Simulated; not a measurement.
# Pt(111) / 4.25 Å vacuum / Pt(111): current against voltage, part 2 of 2

Wanted: I(V), the biased transmission and the potential profile of Pt(111) / 4.25 Å vacuum / Pt(111).

unnamed code; plane-wave DFT, PBE, PAW files; density and current solved under bias between two reservoirs (Landauer), atoms on ideal sites (the session's first sound run).

So far. Step 2 (The bias sweep): The biased cycles converged, and the potential of a lead differs from one period to the next by at most 29 meV, within some hundredths of an eV as wanted.

**4. The same junction, with changed settings**

The run is repeated with changed settings as a check of sensitivity.

This step: plane-wave DFT, RPBE, PAW files; density and current solved under bias between two reservoirs (Landauer), atoms on ideal sites; changed: hamiltonian.xc = "rpbe", basis.ecutrho_ratio = 4, scf.algorithm = "direct_min".

Input file input.yaml:

```yaml
crystal:
  lattice:
    - [2.7731313745, 0.0, 0.0]
    - [-1.3865656872, 2.4016022183, 0.0]
    - [0.0, 0.0, 63.5350457142]
  atoms:
    - { symbol: Pt, position: [0.0, 0.0, 0.1101754145] }
    - { symbol: Pt, position: [0.3333333333, 0.6666666667, 0.1458132623] }
    - { symbol: Pt, position: [0.6666666667, 0.3333333333, 0.18145111] }
    - { symbol: Pt, position: [0.0, 0.0, 0.2170889578] }
    - { symbol: Pt, position: [0.3333333333, 0.6666666667, 0.2527268055] }
    - { symbol: Pt, position: [0.6666666667, 0.3333333333, 0.2883646533] }
    - { symbol: Pt, position: [0.0, 0.0, 0.324002501] }
    - { symbol: Pt, position: [0.3333333333, 0.6666666667, 0.3596403488] }
    - { symbol: Pt, position: [0.6666666667, 0.3333333333, 0.3952781965] }
    - { symbol: Pt, position: [0.0, 0.0, 0.4309160443] }
    - { symbol: Pt, position: [0.3333333333, 0.6666666667, 0.466553892] }
    - { symbol: Pt, position: [0.0, 0.0, 0.533446108] }
    - { symbol: Pt, position: [0.3333333333, 0.6666666667, 0.5690839557] }
    - { symbol: Pt, position: [0.6666666667, 0.3333333333, 0.6047218035] }
    - { symbol: Pt, position: [0.0, 0.0, 0.6403596512] }
    - { symbol: Pt, position: [0.3333333333, 0.6666666667, 0.675997499] }
    - { symbol: Pt, position: [0.6666666667, 0.3333333333, 0.7116353467] }
    - { symbol: Pt, position: [0.0, 0.0, 0.7472731945] }
    - { symbol: Pt, position: [0.3333333333, 0.6666666667, 0.7829110422] }
    - { symbol: Pt, position: [0.6666666667, 0.3333333333, 0.81854889] }
    - { symbol: Pt, position: [0.0, 0.0, 0.8541867377] }
    - { symbol: Pt, position: [0.3333333333, 0.6666666667, 0.8898245855] }
kpoints:
  mp_grid: { grid: [8, 8, 1] }
hamiltonian:
  xc: rpbe
scf:
  occupations: { method: fermi_dirac, width: 0.1 }
  max_iter: 80
  algorithm: direct_min
output:
  current_voltage:
    leads: [[4, 5], [15, 16]]
    bias: [0.3, 0.6, 1.0, 1.5, 2.0]
    kmesh: [18, 18]
    de: 0.036
    electrode_ends: [10, 11]
  write_potential: true
  write_density: true
  volumetric_format: npy
basis:
  ecutrho_ratio: 4
```

On the command line:

```sh
$ dft run input.yaml --threads 4 --pin off --max-ram 15360MiB --backend cpu --events-out ev --progress --plain --runs-dir out
```

Numbers of over 12 decimals in the logs are rounded to 6 here.

Output:

```text
[...]
Crystal: 22 atoms, lattice volume = 423.141 Å³
Basis set: ecut = 420 eV, 8313 PW (Γ)
Bands: 238, of which v1, the nominal top of the filled ones, is band 198 counted from 1 (197 counted from 0)
Symmetry: 12 space group operations
[...]
k-points: 10 of 64
[...]
SCF iter   1: F=—  HF=-275807.306382 eV  |F-HF|=—  |Δ(HF+E_count)|=         —  Δρ=1.89e-2  dr2=6.49e1  ethr=1.77e-3  ⟨swp⟩=9.5  Hψ=9718  notcnv=0
[...]
SCF iter  11: F=-275807.094789 eV  HF=-275807.094789 eV  |F-HF|=1.75e-10  |Δ(HF+E_count)|=   1.05e-9  Δρ=1.44e-7  dr2=6.92e-10  ethr=1.82e-11  ⟨swp⟩=2.0  Hψ=4455  notcnv=0
SCF 1 converged in 11 iterations: F = -275807.094789 eV  dr2 = 6.92e-10
[...]
bias +0 V, iteration  1: dr2 1.41e-1 eV, mean Fermi level 17.1860 eV
bias +0 V, iteration  2: dr2 4.15e-3 eV, mean Fermi level 17.1846 eV
bias +0 V, iteration  3: dr2 2.29e-3 eV, mean Fermi level 17.1876 eV
bias +0 V, iteration  4: dr2 2.93e-4 eV, mean Fermi level 17.1870 eV
bias +0 V, iteration  5: dr2 7.42e-5 eV, mean Fermi level 17.1876 eV
bias +0 V, iteration  6: dr2 8.96e-6 eV, mean Fermi level 17.1874 eV
bias +0 V, iteration  7: dr2 2.80e-6 eV, mean Fermi level 17.1876 eV
bias +0 V, iteration  8: dr2 3.60e-7 eV, mean Fermi level 17.1874 eV
bias +0 V, iteration  9: dr2 6.11e-8 eV, mean Fermi level 17.1874 eV
bias +0.3 V, iteration  1: dr2 8.02e2 eV, mean Fermi level 17.1949 eV
bias +0.3 V, iteration  2: dr2 1.63e2 eV, mean Fermi level 17.1899 eV
bias +0.3 V, iteration  3: dr2 2.39e-1 eV, mean Fermi level 17.1874 eV
bias +0.3 V, iteration  4: dr2 2.81e-2 eV, mean Fermi level 17.1885 eV
bias +0.3 V, iteration  5: dr2 2.61e-3 eV, mean Fermi level 17.1884 eV
bias +0.3 V, iteration  6: dr2 1.69e-4 eV, mean Fermi level 17.1881 eV
bias +0.3 V, iteration  7: dr2 8.39e-6 eV, mean Fermi level 17.1881 eV
bias +0.3 V, iteration  8: dr2 1.78e-6 eV, mean Fermi level 17.1879 eV
bias +0.3 V, iteration  9: dr2 1.38e-6 eV, mean Fermi level 17.1880 eV
bias +0.3 V, iteration 10: dr2 1.23e-7 eV, mean Fermi level 17.1880 eV
bias +0.3 V, iteration 11: dr2 1.13e-8 eV, mean Fermi level 17.1880 eV
bias +0.6 V, iteration  1: dr2 1.25e-2 eV, mean Fermi level 17.1889 eV
bias +0.6 V, iteration  2: dr2 7.64e-4 eV, mean Fermi level 17.1885 eV
bias +0.6 V, iteration  3: dr2 1.27e-5 eV, mean Fermi level 17.1884 eV
bias +0.6 V, iteration  4: dr2 2.44e-6 eV, mean Fermi level 17.1883 eV
bias +0.6 V, iteration  5: dr2 3.81e-6 eV, mean Fermi level 17.1884 eV
bias +0.6 V, iteration  6: dr2 2.42e-7 eV, mean Fermi level 17.1883 eV
bias +0.6 V, iteration  7: dr2 5.35e-8 eV, mean Fermi level 17.1883 eV
bias +1 V, iteration  1: dr2 2.91e-2 eV, mean Fermi level 17.1898 eV
bias +1 V, iteration  2: dr2 6.21e-2 eV, mean Fermi level 17.1886 eV
bias +1 V, iteration  3: dr2 2.38e-3 eV, mean Fermi level 17.1891 eV
bias +1 V, iteration  4: dr2 1.70e-4 eV, mean Fermi level 17.1888 eV
bias +1 V, iteration  5: dr2 4.04e-5 eV, mean Fermi level 17.1888 eV
bias +1 V, iteration  6: dr2 5.95e-5 eV, mean Fermi level 17.1889 eV
bias +1 V, iteration  7: dr2 8.31e-5 eV, mean Fermi level 17.1889 eV
bias +1 V, iteration  8: dr2 1.16e-6 eV, mean Fermi level 17.1889 eV
bias +1 V, iteration  9: dr2 3.59e-6 eV, mean Fermi level 17.1888 eV
bias +1 V, iteration 10: dr2 3.60e-7 eV, mean Fermi level 17.1888 eV
bias +1 V, iteration 11: dr2 7.57e-8 eV, mean Fermi level 17.1888 eV
bias +1.5 V, iteration  1: dr2 2.62e-1 eV, mean Fermi level 17.1925 eV
bias +1.5 V, iteration  2: dr2 3.17e0 eV, mean Fermi level 17.1914 eV
[...]
bias +2 V, iteration  5: dr2 4.93e-3 eV, mean Fermi level 17.1955 eV
bias +2 V, iteration  6: dr2 9.82e-4 eV, mean Fermi level 17.1954 eV
bias +2 V, iteration  7: dr2 5.62e-3 eV, mean Fermi level 17.1955 eV
bias +2 V, iteration  8: dr2 5.11e-4 eV, mean Fermi level 17.1951 eV
bias +2 V, iteration  9: dr2 2.70e-4 eV, mean Fermi level 17.1951 eV
bias +2 V, iteration 10: dr2 4.15e-4 eV, mean Fermi level 17.1952 eV
bias +2 V, iteration 11: dr2 3.74e-5 eV, mean Fermi level 17.1952 eV
bias +2 V, iteration 12: dr2 2.86e-6 eV, mean Fermi level 17.1952 eV
bias +2 V, iteration 13: dr2 2.89e-6 eV, mean Fermi level 17.1952 eV
bias +2 V, iteration 14: dr2 1.22e-6 eV, mean Fermi level 17.1952 eV
bias +2 V, iteration 15: dr2 3.11e-7 eV, mean Fermi level 17.1952 eV
bias +2 V, iteration 16: dr2 9.26e-8 eV, mean Fermi level 17.1952 eV
transmission: 146 of 1443 steps passed
transmission: 290 of 1443 steps passed
[...]
transmission: 1443 of 1443 steps passed
[...]
SCF converged after 11 iterations
Stability not checked: this state was not tested for a lower state beside it, because a direct minimisation reached the state, and no test of it is asked (direct_minimisation; see scf.lower_state_search)
Free energy (F): -275807.094789 eV
[...]
Internal energy: -275805.786379 eV  (E = F + TS)
E sigma→0 (E₀):  -275806.440584 eV
Entropy (-TS):   -1.308410 eV (-59.473 meV/atom)
Fermi energy:    17.181914 eV
[...]
--- Band table (eV; the first three rows and the last of 10) ---
  k-point 0: bands = [... 194 lower, 15.9596, 15.9596, 16.0081, 16.1669, 16.2682, 16.2682, 16.2693, 16.2693, ... 36 higher]
  k-point 1: bands = [... 194 lower, 15.8364, 15.9566, 16.0214, 16.0226, 16.1363, 16.2786, 16.3034, 16.3048, ... 36 higher]
  k-point 2: bands = [... 194 lower, 16.1806, 16.2271, 16.2283, 16.2859, 16.3891, 16.3906, 16.6722, 16.6742, ... 36 higher]
  k-point 9: bands = [... 194 lower, 17.2186, 17.2188, 17.2359, 17.2380, 21.1305, 21.1310, 21.1329, 21.1341, ... 36 higher]
--- Current–voltage curve ---
[...]
electrodes : end at 29.64 and 33.89 Å
  density    : 255 bands, filled at a thermal energy of 1.000e-1 eV; current at 300 K
[...]
At 0 V the conductance is 1.1804e-5 S, 1.7723e14 S/m².
```

Wall time 16 min (4 threads of AMD EPYC 9R14 (Zen 4), shared host); peak memory 4.2 GiB; 60 min of CPU time.

This step gave:

| Item | Value |
| --- | --- |
| free energy | -275807.0948 eV |
| energy at zero smearing | -275806.4406 eV |
| Fermi energy | 17.18 eV |
| conductance at 0 V | 1.77e14 S/m² |
| conductance at 0 V per cell | 0.1523 G₀ |
| current at 0.3 V | 3.37e-6 A |
| voltage drop at 0.3 V | 0.2888 V |
| current at 0.6 V | 6.78e-6 A |
| voltage drop at 0.6 V | 0.5776 V |
| current at 1 V | 1.13e-5 A |
| voltage drop at 1 V | 0.9641 V |
| current at 1.5 V | 1.70e-5 A |
| voltage drop at 1.5 V | 1.441 V |
| current at 2 V | 2.27e-5 A |
| voltage drop at 2 V | 1.908 V |
| I/V at the lowest positive bias, per cell | 0.1450 G₀ |

Cell area 6.660 Å². Current through one cell, I against bias:

```
bias (V)  current through one cell, I (μA)
   0.000                                 0
   0.300                              3.37
   0.600                              6.78
   1.000                              11.3
   1.500                              17.0
   2.000                              22.7
```

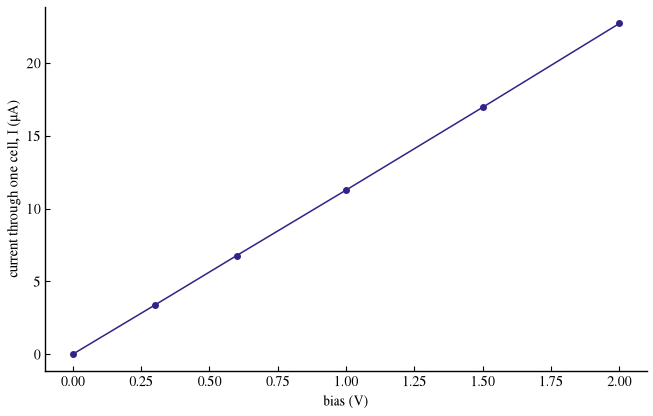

Current through one cell, I, plotted against bias.

Curves for up to five of the biases; the window between the two Fermi levels is ±V/2. Transmission per spin, zone mean against energy, zero at the mean Fermi level; read off at these points:

```
energy (eV)    0 V  0.3 V  0.6 V  1.5 V    2 V
      -1.20      -      -      -      -  0.157
      -1.00      -      -      -  0.160  0.183
      -0.80      -      -      -  0.160  0.134
      -0.65      -      -      -  0.190  0.131
      -0.60      -      -      -  0.181  0.139
      -0.54      -      -  0.233  0.160  0.156
      -0.40      -  0.216  0.174  0.144  0.155
      -0.36      -  0.228  0.168  0.158  0.150
      -0.20  0.208  0.187  0.184  0.153  0.144
      -0.11  0.185  0.165  0.149  0.173  0.158
       0.00  0.144  0.148  0.138  0.124  0.159
       0.11  0.143  0.123  0.135  0.128  0.162
       0.20  0.115  0.115  0.125  0.141  0.119
       0.40      -  0.112  0.120  0.136  0.154
       0.60      -      -      -  0.132  0.151
       0.80      -      -      -  0.134  0.144
       1.00      -      -      -  0.118  0.128
       1.20      -      -      -      -  0.108
```

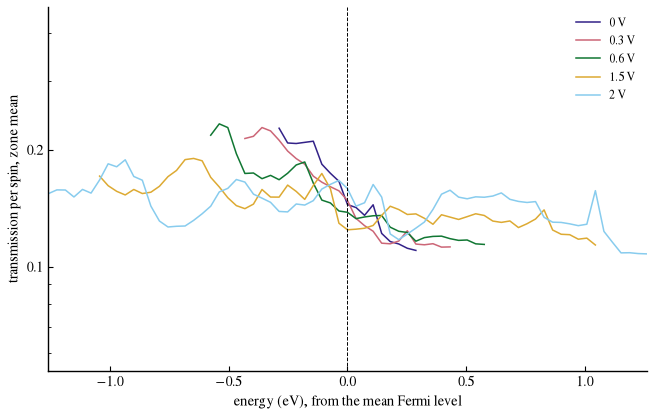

Transmission per spin, zone mean, plotted against energy.

Open channels of the leads at 0 V, zone mean against energy, zero at the Fermi level:

```
energy (eV)  channels left  channels right
     -0.288           1.84            1.84
     -0.252           1.97            1.97
     -0.216           2.06            2.06
     -0.180           2.08            2.08
     -0.144           2.04            2.04
     -0.108           1.90            1.90
     -0.072           1.90            1.90
     -0.036           1.95            1.95
      0.000           1.80            1.80
      0.036           1.79            1.79
      0.072           1.75            1.75
      0.108           1.60            1.60
      0.144           1.44            1.44
      0.180           1.23            1.23
      0.216           1.16            1.16
      0.252           1.21            1.21
      0.288           1.05            1.05
```

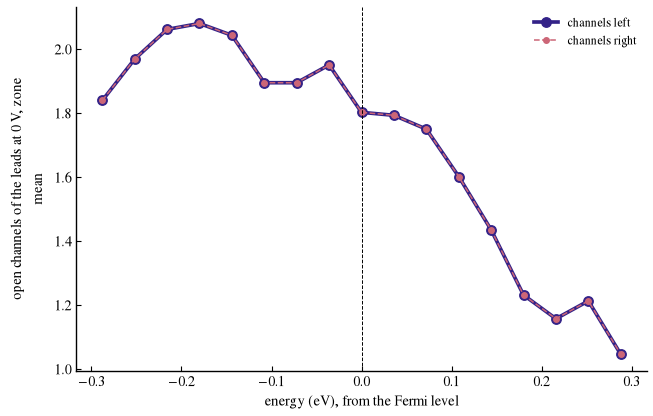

Open channels of the leads at 0 V, zone mean, plotted against energy.

Hartree potential energy less that at 0 V, planar mean against z:

```
z (Å)  0.3 V (eV)  0.6 V (eV)  1 V (eV)  1.5 V (eV)  2 V (eV)
    0    -0.00234    -0.00176  -0.00148     0.00181   0.00376
   10       0.150       0.300     0.500       0.751      1.00
   20       0.144       0.288     0.479       0.715     0.949
   30       0.144       0.287     0.475       0.678     0.870
   40      -0.143      -0.287    -0.480      -0.717    -0.948
   50      -0.149      -0.298    -0.497      -0.743    -0.988
   60      -0.100      -0.197    -0.326      -0.482    -0.643
```

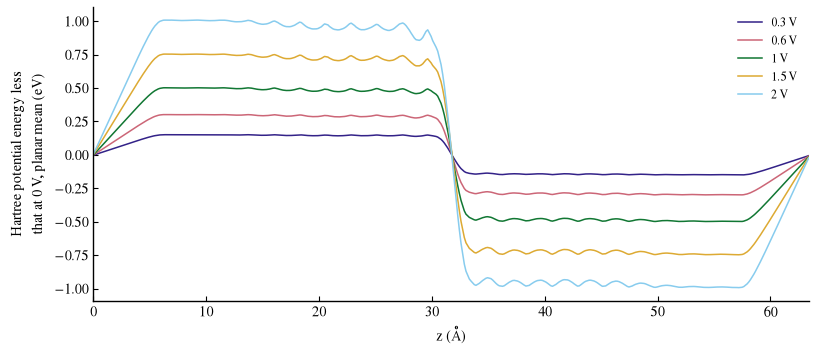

Hartree potential energy less that at 0 V, planar mean against z.

With the changed settings the conductance at 0 V moves by -5.3 % from the earlier run's 1.9e14 S/m².

**5. Summary of results**

| Quantity | Value |
| --- | --- |
| conductance at 0 V | 1.9e14 S/m² |
| current density at 0.3 V | 5.33e13 A/m² |
| current density at 0.6 V | 1.07e14 A/m² |
| current density at 1 V | 1.77e14 A/m² |
| current density at 1.5 V | 2.67e14 A/m² |
| current density at 2 V | 3.57e14 A/m² |
| voltage drop at 2 V | 1.90 V |

What this shows: The junction passes 3.6e14 A/m² at 2 V and has a conductance of 1.9e14 S/m² at 0 V. With 0.16 G0 per surface cell the junction lies between tunnelling and contact. 95.2 % of the bias falls between the cuts in the two leads at 2 V, the rest at the reservoirs. I/V changes by a factor of 1.0 from 0.3 to 2 V: the curve is close to ohmic. At such a bias the atoms are still frozen at their places and the functional is that of the ground state; both are approximations. On every other k-point the current differs by up to 5.9 % (at 0.3 V), a sign, though no proof, that the mesh serves. Spin-orbit coupling is left out, which matters for Pt.

[Logs are printed without paths, hosts, clocks, repeated set-up lines and the standing remarks that a program may print on its own settings, such as how far it seeks lower states.]

[Hosts, paths, dates, database ids (printed as entryN), source tags and the programs' standing remarks are cut or masked in the printed files.]
